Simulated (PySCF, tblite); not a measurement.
# C₈H₇ClO₂: Lewis adducts, NMR shifts, part 3 of 4

tblite 0.8.0 and PySCF 2.14.0. Atoms count from 0. Earlier steps stand in the parts before.

## Step 14: Geometry optimisation at PBE0-D3(BJ)/ma-def2-SVP

This step treats C₈H₈ClO₃−, `CO[C@]([O-])(O)c1ccc(Cl)cc1`.

Job settings and geometry (Å):

```
{"job": {"xc": "PBE0", "basis": "ma-def2-SVP", "d3": "d3bj", "grid": 1, "kind": "geom"}, "charge": -1, "multiplicity": 1}
C      3.042264    -0.595919    -0.641577
O      1.956628    -0.563413     0.215608
C      1.334353     0.851157     0.371940
O      1.761923     1.694305    -0.457277
C     -0.149325     0.467061     0.312270
C     -0.880647     0.812312    -0.813001
C     -2.211843     0.453989    -0.933578
C     -2.800479    -0.254135     0.097046
Cl    -4.480107    -0.709354    -0.034126
C     -2.093650    -0.609904     1.231330
C     -0.761697    -0.246686     1.331043
H      3.979076    -0.791175    -0.095036
H      3.113152     0.384037    -1.141994
H      2.903904    -1.380193    -1.398643
H     -0.376907     1.374598    -1.585543
H     -2.786299     0.719767    -1.810050
H     -2.581387    -1.164678     2.021115
H     -0.181593    -0.511629     2.199679
O      1.605573     1.170092     1.755779
H      2.435651     1.658759     1.723743
```

The log of the run:

```text
step   0  E = -994.33469644  max force = 0.012796
step   1  E = -994.33758173  max force = 0.002606
step   2  E = -994.33819771  max force = 0.004570
step   3  E = -994.33787563  max force = 0.008903
step   4  E = -994.33935337  max force = 0.003422
step   5  E = -994.33984770  max force = 0.002393
step   6  E = -994.34028057  max force = 0.001374
step   7  E = -994.34037762  max force = 0.000613
step   8  E = -994.34045617  max force = 0.000839
step   9  E = -994.34050058  max force = 0.000427
step  10  E = -994.34051155  max force = 0.000306
optimisation converged
```

Run time: 9.1 min. Hardware: 1 thread of Arm Neoverse V1, shared host; peak memory 1.5 GiB.

Step by step: (the energy doesn't fall at every step)

```csv
step,energy from step 0 (eV),largest force component (eV/Å)
0,0.0000,0.6580
1,-0.0785,0.1340
2,-0.0953,0.2350
3,-0.0865,0.4578
4,-0.1267,0.1760
5,-0.1402,0.1231
6,-0.1520,0.0707
7,-0.1546,0.0315
8,-0.1567,0.0431
9,-0.1579,0.0220
10,-0.1582,0.0157
```

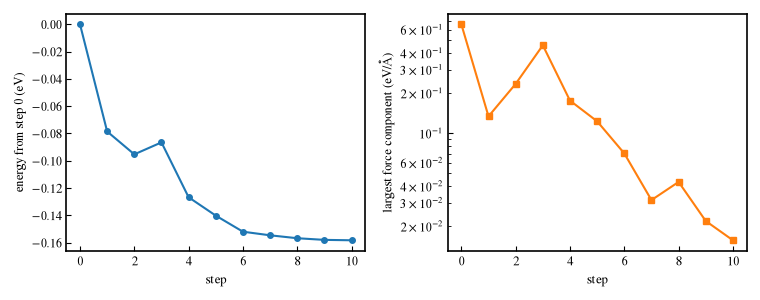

Energy and force, step by step.

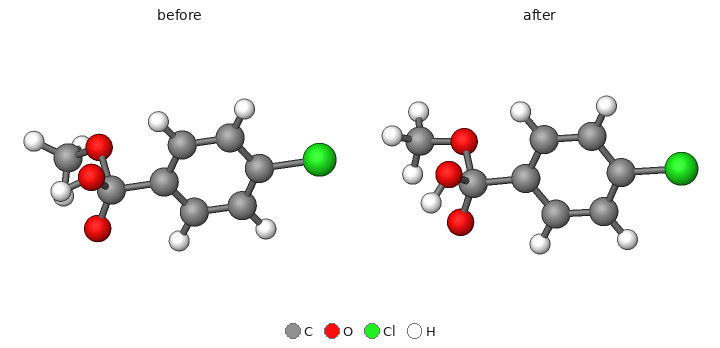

The geometry before (left) and after (right).

Close pairs (by a distance rule), those that changed most:

```csv
bond,before (Å),after (Å),change (Å)
O1–C2,1.553,1.468,-0.085
C2–O3,1.258,1.279,+0.022
C2–O18,1.446,1.467,+0.021
C10–H17,1.078,1.092,+0.014
C7–Cl8,1.745,1.759,+0.014
C5–H14,1.080,1.094,+0.014
C5–C6,1.384,1.396,+0.012
C6–H15,1.081,1.092,+0.011
```

The final coordinates are the input of the step that follows.

```csv
at the end point,value
point group (found at 0.08 Å tolerance),C1
"rotational constants (GHz, main isotopes)","2.391, 0.372, 0.355"
```

## Step 15: Single point (C₈H₈ClO₃−): wB97X-D3(BJ)/ma-def2-SVP

Geometry: PBE0-D3(BJ)/ma-def2-SVP.

Job settings and geometry (Å):

```
{"job": {"kind": "sp", "xc": "wB97X", "basis": "ma-def2-SVP", "d3": "d3bj", "grid": 2}, "charge": -1, "multiplicity": 1}
C      3.231252    -0.812430    -0.274017
O      1.867748    -0.753796    -0.017763
C      1.358775     0.619553     0.087609
O      1.768551     1.435982    -0.807790
C     -0.165182     0.383408     0.138423
C     -0.966956     0.983569    -0.829453
C     -2.352691     0.812675    -0.829400
C     -2.929322     0.026278     0.162827
Cl    -4.673794    -0.199128     0.181347
C     -2.153461    -0.586974     1.144697
C     -0.771755    -0.402015     1.122536
H      3.834690    -0.494544     0.601345
H      3.505563    -0.167389    -1.129151
H      3.485887    -1.860159    -0.508205
H     -0.453371     1.591789    -1.579847
H     -2.981728     1.282440    -1.589001
H     -2.630032    -1.198119     1.914464
H     -0.142027    -0.869596     1.882405
O      1.746150     1.045230     1.436843
H      2.174588     1.883096     1.228488
```

The log of the run:

```text
coarse grid: 18536 points
cycle   1  E = -994.8381621596  dE =  2.409e+00  |g| = 1.161e+00  |ddm| = 1.095e+01
cycle   2  E = -994.8254464348  dE =  1.272e-02  |g| = 1.282e+00  |ddm| = 1.142e+01
cycle   3  E = -995.1273795796  dE = -3.019e-01  |g| = 9.873e-02  |ddm| = 7.023e+00
cycle   4  E = -995.1287017125  dE = -1.322e-03  |g| = 7.200e-02  |ddm| = 6.749e-01
cycle   5  E = -995.1297094230  dE = -1.008e-03  |g| = 1.259e-02  |ddm| = 3.267e-01
cycle   6  E = -995.1297508344  dE = -4.141e-05  |g| = 3.548e-03  |ddm| = 1.147e-01
cycle   7  E = -995.1297552961  dE = -4.462e-06  |g| = 1.442e-03  |ddm| = 3.445e-02
final grid: 178016 points
cycle   8  E = -995.2694923629  dE = -3.743e-05  |g| = 8.476e-03  |ddm| = 1.748e-01
cycle   9  E = -995.2694922980  dE =  6.491e-08  |g| = 8.880e-03  |ddm| = 5.747e-02
cycle  10  E = -995.2695061105  dE = -1.381e-05  |g| = 3.956e-04  |ddm| = 2.812e-02
cycle  11  E = -995.2695061594  dE = -4.891e-08  |g| = 2.491e-04  |ddm| = 3.491e-03
cycle  12  E = -995.2695061757  dE = -1.629e-08  |g| = 9.207e-05  |ddm| = 1.412e-03
cycle  13  E = -995.2695061784  dE = -2.722e-09  |g| = 2.808e-05  |ddm| = 7.908e-04
converged SCF energy = -995.2695061784
```

Run time: 42 s. Hardware: 1 thread of Arm Neoverse V1, shared host; peak memory 1.3 GiB.

## Step 16: Single point (C₈H₈ClO₃−): wB97X-D3(BJ)/ma-def2-SVP in dichloromethane

Geometry: PBE0-D3(BJ)/ma-def2-SVP.

Settings changed since step 15:

```diff
@@ -1,2 +1,2 @@
-{"job": {"kind": "sp", "xc": "wB97X", "basis": "ma-def2-SVP", "d3": "d3bj", "grid": 2}, "charge": -1, "multiplicity": 1}
+{"job": {"kind": "sp", "xc": "wB97X", "basis": "ma-def2-SVP", "d3": "d3bj", "grid": 2, "solvent": "dichloromethane"}, "charge": -1, "multiplicity": 1}
 C      3.231252    -0.812430    -0.274017
```

The log of the run:

```text
final grid: 178016 points
cycle   1  E = -995.3494257513  dE = -3.062e-03  |g| = 4.042e-02  |ddm| = 3.326e+00
cycle   2  E = -995.3497117447  dE = -2.860e-04  |g| = 3.227e-02  |ddm| = 6.872e-01
cycle   3  E = -995.3499758657  dE = -2.641e-04  |g| = 5.945e-03  |ddm| = 1.295e-01
cycle   4  E = -995.3499933164  dE = -1.745e-05  |g| = 2.735e-03  |ddm| = 1.006e-01
cycle   5  E = -995.3499961725  dE = -2.856e-06  |g| = 6.428e-04  |ddm| = 3.104e-02
cycle   6  E = -995.3499963182  dE = -1.457e-07  |g| = 2.771e-04  |ddm| = 7.756e-03
cycle   7  E = -995.3499963448  dE = -2.655e-08  |g| = 7.736e-05  |ddm| = 4.304e-03
cycle   8  E = -995.3499963476  dE = -2.820e-09  |g| = 3.645e-05  |ddm| = 1.782e-03
converged SCF energy = -995.3499963476
```

Wall time 38 s (1 thread of Arm Neoverse V1, shared host); peak memory 1.6 GiB.

## Step 17: Lewis adducts: wB97X-D3(BJ)/ma-def2-SVP

This step combines the energies above: geometries from PBE0-D3(BJ)/ma-def2-SVP, zero-point and thermal terms from GFN2-xTB.

Job settings and geometry (Å):

```
{"job": {"kind": "la", "atoms": [2], "partners": ["H-", "OH-"], "geom": {"xc": "PBE0", "basis": "ma-def2-SVP", "d3": "d3bj", "grid": 1}, "level": {"xc": "wB97X", "basis": "ma-def2-SVP", "d3": "d3bj", "solvents": ["dichloromethane"]}}, "charge": 0, "multiplicity": 1}
C      3.431597    -0.499281    -0.078981
O      2.036487    -0.570675     0.164564
C      1.281204     0.340223    -0.458228
O      1.735807     1.180583    -1.196414
C     -0.163681     0.200226    -0.140386
C     -1.054812     1.106015    -0.725013
C     -2.417478     1.022793    -0.466266
C     -2.884231     0.022188     0.386325
Cl    -4.583721    -0.091792     0.713640
C     -2.011477    -0.889409     0.979710
C     -0.649558    -0.795820     0.713330
H      3.835606     0.466080     0.259231
H      3.646037    -0.612372    -1.151540
H      3.883152    -1.320297     0.488976
H     -0.657225     1.877491    -1.387389
H     -3.118605     1.725372    -0.918744
H     -2.400313    -1.663397     1.642707
H      0.047070    -1.500620     1.168612
```

Output (the driver's rows laid out field by field):

```text
Lewis adducts, wB97X-D3(BJ)/ma-def2-SVP // PBE0-D3(BJ)/ma-def2-SVP

row 1
  formula                 C8H8ClO2
  charge                  -1
  multiplicity            1
  smiles                  CO[C@H]([O-])c1ccc(Cl)cc1
  kept                    yes
  pieces                  1
  point_group             C1
  partner                 H-
  start_atom              2
  bound_to                2 C 1.131
  nearest                 2 C 1.131
  parent_bonds_kept       yes
  electronic              184.63
  enthalpy                170.46
  free_energy             138.67
  solution                dichloromethane 70.2
  partner_charge          0.038

row 2
  formula                 C8H8ClO3
  charge                  -1
  multiplicity            1
  smiles                  CO[C@]([O-])(O)c1ccc(Cl)cc1
  kept                    yes
  pieces                  1
  point_group             C1
  partner                 OH-
  start_atom              2
  bound_to                2 C 1.467
  nearest                 2 C 1.467
  parent_bonds_kept       yes
  electronic              174.75
  enthalpy                169.31
  free_energy             128.49
  solution                dichloromethane 32.0
  partner_charge          -0.321
```

It took 23 min on 1 thread of Arm Neoverse V1, shared host; peak memory 0.4 GiB.

Some single points behind these values are not shown above.

Energy given off on binding (kJ/mol, gas phase, 298 K for the thermal columns):

```csv
partner,nearest atom,electronic,enthalpy,free energy
H-,"C2, 1.13 Å",184.6,170.5,138.7
OH-,"C2, 1.47 Å",174.8,169.3,128.5
```

Enthalpies in a continuum (kJ/mol, same sign): dichloromethane: H- 70.2, OH- 32.0.

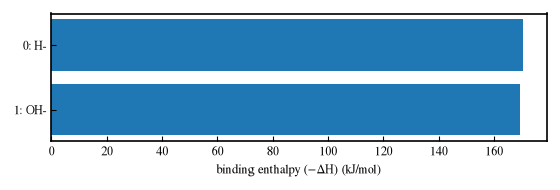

Energy given off on binding, as enthalpies.

## Step 18: NMR shifts: GIAO PBE0/pcSseg-1

Settings changed since step 17:

```diff
@@ -1,2 +1,2 @@
-{"job": {"kind": "la", "atoms": [2], "partners": ["H-", "OH-"], "geom": {"xc": "PBE0", "basis": "ma-def2-SVP", "d3": "d3bj", "grid": 1}, "level": {"xc": "wB97X", "basis": "ma-def2-SVP", "d3": "d3bj", "solvents": ["dichloromethane"]}}, "charge": 0, "multiplicity": 1}
+{"job": {"kind": "nmr", "xc": "PBE0", "basis": "pcSseg-1", "pop": false}, "charge": 0, "multiplicity": 1}
 C      3.431597    -0.499281    -0.078981
```

With the program's defaults for keys left out, this is: GIAO PBE0/pcSseg-1 NMR shielding, non-relativistic, gas phase.

The log of the run:

```text
coarse grid: 16824 points
cycle   1  E = -918.7463280408  dE =  2.022e+00  |g| = 8.902e-01  |ddm| = 4.329e+00
cycle   2  E = -918.4091005243  dE =  3.372e-01  |g| = 1.609e+00  |ddm| = 2.361e+00
cycle   3  E = -918.8843003776  dE = -4.752e-01  |g| = 2.740e-01  |ddm| = 1.781e+00
cycle   4  E = -918.8973797046  dE = -1.308e-02  |g| = 9.483e-02  |ddm| = 2.837e-01
cycle   5  E = -918.8988810880  dE = -1.501e-03  |g| = 2.295e-02  |ddm| = 7.889e-02
cycle   6  E = -918.8989955584  dE = -1.145e-04  |g| = 8.172e-03  |ddm| = 3.542e-02
cycle   7  E = -918.8990110180  dE = -1.546e-05  |g| = 2.837e-03  |ddm| = 1.098e-02
cycle   8  E = -918.8990127852  dE = -1.767e-06  |g| = 8.374e-04  |ddm| = 3.224e-03
final grid: 161432 points
cycle   9  E = -918.9845552763  dE = -3.064e-05  |g| = 1.340e-02  |ddm| = 5.490e-02
cycle  10  E = -918.9845129049  dE =  4.237e-05  |g| = 2.017e-02  |ddm| = 3.027e-02
cycle  11  E = -918.9845890659  dE = -7.616e-05  |g| = 2.572e-03  |ddm| = 1.903e-02
cycle  12  E = -918.9845901875  dE = -1.122e-06  |g| = 7.494e-04  |ddm| = 2.402e-03
cycle  13  E = -918.9845902838  dE = -9.628e-08  |g| = 1.765e-04  |ddm| = 7.140e-04
cycle  14  E = -918.9845902901  dE = -6.301e-09  |g| = 4.576e-05  |ddm| = 1.864e-04
cycle  15  E = -918.9845902905  dE = -4.263e-10  |g| = 1.476e-05  |ddm| = 5.722e-05
converged SCF energy = -918.9845902905

GIAO shielding tensors (ppm)
atom      isotropic    diamagn.    paramagn.     s11        s22        s33       span
  0 C      131.689     240.462    -108.773    102.630    115.913    176.525     73.895
  1 O      157.962     403.204    -245.243    -23.430    246.708    250.606    274.036
  2 C       14.855     250.762    -235.907    -80.322     55.048     69.840    150.162
  3 O      -80.326     403.669    -483.995   -347.471   -227.036    333.527    680.998
  4 C       52.791     260.035    -207.244    -40.953     38.518    160.808    201.761
  5 C       45.880     248.261    -202.380    -60.995     23.640    174.996    235.991
  6 C       50.094     250.646    -200.552    -47.410     41.966    155.726    203.136
  7 C       33.151     255.098    -221.947    -66.674     43.737    122.389    189.063
  8 Cl     690.304    1143.301    -452.998    511.914    579.536    979.461    467.548
  9 C       50.647     251.216    -200.570    -46.980     43.155    155.764    202.744
 10 C       48.008     249.882    -201.874    -53.217     24.153    173.088    226.305
 11 H       27.361      26.856       0.505     23.580     25.039     33.463      9.882
 12 H       27.285      26.846       0.439     23.526     25.034     33.295      9.770
 13 H       27.542      26.913       0.629     23.378     26.234     33.014      9.636
 14 H       22.882      31.990      -9.108     18.385     22.794     27.469      9.084
 15 H       23.746      29.478      -5.733     19.267     23.529     28.440      9.173
 16 H       23.828      29.952      -6.124     19.336     23.550     28.598      9.262
 17 H       23.168      32.770      -9.602     18.285     22.816     28.404     10.119
```

Run time: 50 s. Hardware: 1 thread of Arm Neoverse V1, shared host; peak memory 1.2 GiB.

No reference compound was run at this level, so shieldings alone are listed. Atoms listed in one row are averaged.

```
        atoms                              environment  σ (ppm)
           C2                    ester carbonyl carbon     14.9
           C7         aromatic carbon bearing chlorine     33.2
      C5, C10                              aromatic CH     46.9
       C6, C9                              aromatic CH     50.4
           C4              substituted aromatic carbon     52.8
           C0                methyl carbon bonded to O    131.7
     H14, H17               hydrogen on an aromatic CH    23.03
     H15, H16               hydrogen on an aromatic CH    23.79
H11, H12, H13  hydrogen on a methyl carbon bonded to O    27.40
           O3                    ester carbonyl oxygen    -80.3
           O1                      ester alkoxy oxygen    158.0
          Cl8                     chlorine bonded to C      690
```

Ring of atoms C4, C5, C6, C7, C9, C10: NICS(0) -8.8, NICS(1) -10.9, NICS(1)zz -25.9 ppm (means of both faces).

## Step 19: NMR shifts (C₈H₈ClO₂−): GIAO PBE0/pcSseg-1

Job settings and geometry (Å):

```
{"job": {"kind": "nmr", "xc": "PBE0", "basis": "pcSseg-1", "pop": false}, "charge": -1, "multiplicity": 1}
C      2.767953    -0.233939     0.352491
O      2.109178    -1.110011    -0.497258
C      1.189028    -0.390585    -1.461509
O      1.683481     0.654848    -2.020225
C     -0.097324    -0.136679    -0.632349
C     -0.625043     1.152620    -0.575816
C     -1.787204     1.430644     0.146897
C     -2.425207     0.388538     0.813553
Cl    -3.896864     0.714786     1.719754
C     -1.924216    -0.911748     0.777750
C     -0.760190    -1.160360     0.050767
H      3.193694     0.619640    -0.208433
H      3.584332    -0.783864     0.853492
H      2.103131     0.182714     1.143665
H     -0.074336     1.919910    -1.130807
H     -2.202402     2.440587     0.190545
H     -2.441051    -1.711134     1.314164
H     -0.337607    -2.169325     0.019590
H      0.951767    -1.268150    -2.134638
```

Level: GIAO PBE0/pcSseg-1 NMR shielding, non-relativistic, gas phase.

The log of the run:

```text
coarse grid: 17448 points
cycle   1  E = -919.2555696366  dE =  1.766e+00  |g| = 1.060e+00  |ddm| = 4.366e+00
cycle   2  E = -913.5386659504  dE =  5.717e+00  |g| = 3.466e+00  |ddm| = 1.046e+01
cycle   3  E = -919.2850401042  dE = -5.746e+00  |g| = 8.722e-01  |ddm| = 1.040e+01
cycle   4  E = -919.4722328494  dE = -1.872e-01  |g| = 2.732e-01  |ddm| = 1.082e+00
cycle   5  E = -919.4811636306  dE = -8.931e-03  |g| = 2.086e-01  |ddm| = 6.049e-01
cycle   6  E = -919.4913277613  dE = -1.016e-02  |g| = 5.074e-02  |ddm| = 2.586e-01
cycle   7  E = -919.4918323846  dE = -5.046e-04  |g| = 2.683e-02  |ddm| = 9.978e-02
cycle   8  E = -919.4919692381  dE = -1.369e-04  |g| = 7.711e-03  |ddm| = 4.414e-02
cycle   9  E = -919.4919807495  dE = -1.151e-05  |g| = 2.258e-03  |ddm| = 1.036e-02
cycle  10  E = -919.4919816771  dE = -9.275e-07  |g| = 7.175e-04  |ddm| = 3.171e-03
final grid: 166808 points
cycle  11  E = -919.5781180468  dE = -3.034e-05  |g| = 1.309e-02  |ddm| = 5.330e-02
cycle  12  E = -919.5780781010  dE =  3.995e-05  |g| = 1.963e-02  |ddm| = 3.509e-02
cycle  13  E = -919.5781503769  dE = -7.228e-05  |g| = 1.601e-03  |ddm| = 2.387e-02
cycle  14  E = -919.5781508559  dE = -4.790e-07  |g| = 3.698e-04  |ddm| = 2.488e-03
cycle  15  E = -919.5781508770  dE = -2.114e-08  |g| = 1.730e-04  |ddm| = 6.124e-04
cycle  16  E = -919.5781508823  dE = -5.272e-09  |g| = 3.962e-05  |ddm| = 2.370e-04
cycle  17  E = -919.5781508826  dE = -3.049e-10  |g| = 1.386e-05  |ddm| = 6.456e-05
converged SCF energy = -919.5781508826

GIAO shielding tensors (ppm)
atom      isotropic    diamagn.    paramagn.     s11        s22        s33       span
  0 C      142.313     242.144     -99.831    111.894    135.456    179.590     67.695
  1 O      242.896     401.182    -158.286    151.391    224.942    352.356    200.965
  2 C       77.988     233.251    -155.263     34.876     77.675    121.414     86.538
  3 O      207.534     401.885    -194.350     77.773    244.539    300.292    222.519
  4 C       17.502     261.924    -244.422    -69.459    -43.524    165.488    234.947
  5 C       46.098     249.354    -203.256    -61.927     21.312    178.909    240.835
  6 C       55.561     251.014    -195.453    -39.749     57.063    149.369    189.118
  7 C       49.060     256.281    -207.221    -45.274     81.625    110.828    156.102
  8 Cl     751.151    1145.228    -394.077    588.215    608.245   1056.993    468.778
  9 C       57.182     250.921    -193.738    -37.084     58.142    150.489    187.573
 10 C       49.285     251.267    -201.982    -52.015     32.679    167.192    219.207
 11 H       27.088      29.152      -2.064     22.691     26.333     32.240      9.549
 12 H       29.223      28.333       0.890     24.732     27.278     35.659     10.926
 13 H       29.749      30.840      -1.091     24.444     30.267     34.538     10.094
 14 H       22.900      32.648      -9.748     18.262     21.339     29.099     10.837
 15 H       24.353      30.688      -6.335     19.999     24.056     29.003      9.004
 16 H       24.536      30.720      -6.184     20.191     24.469     28.948      8.757
 17 H       23.733      32.523      -8.789     20.177     22.393     28.630      8.453
 18 H       24.190      28.310      -4.120     20.799     23.008     28.764      7.965
```

Wall time 57 s (1 thread of Arm Neoverse V1, shared host); peak memory 1.4 GiB.

No reference compound was run at this level, so shieldings alone are listed. Atoms listed in one row are averaged.

```
        atoms                            environment  σ (ppm)
           C4                   carbon bonded to 3 C     17.5
      C5, C10                carbon bonded to 2 C, H     47.7
           C7               carbon bonded to 2 C, Cl     49.1
       C6, C9                carbon bonded to 2 C, H     56.4
           C2             carbon bonded to C, 2 O, H     78.0
           C0                carbon bonded to O, 3 H    142.3
     H14, H17     hydrogen on a carbon bonded to 2 C    23.32
          H18  hydrogen on a carbon bonded to C, 2 O    24.19
     H15, H16     hydrogen on a carbon bonded to 2 C    24.44
H11, H12, H13       hydrogen on a carbon bonded to O    28.69
           O3                     oxygen bonded to C    207.5
           O1                   oxygen bonded to 2 C    242.9
          Cl8                   chlorine bonded to C      751
```

Ring of atoms C4, C5, C6, C7, C9, C10: NICS(0) -9.2, NICS(1) -11.2, NICS(1)zz -27.1 ppm (means of both faces).

[end of part 3 of 4]
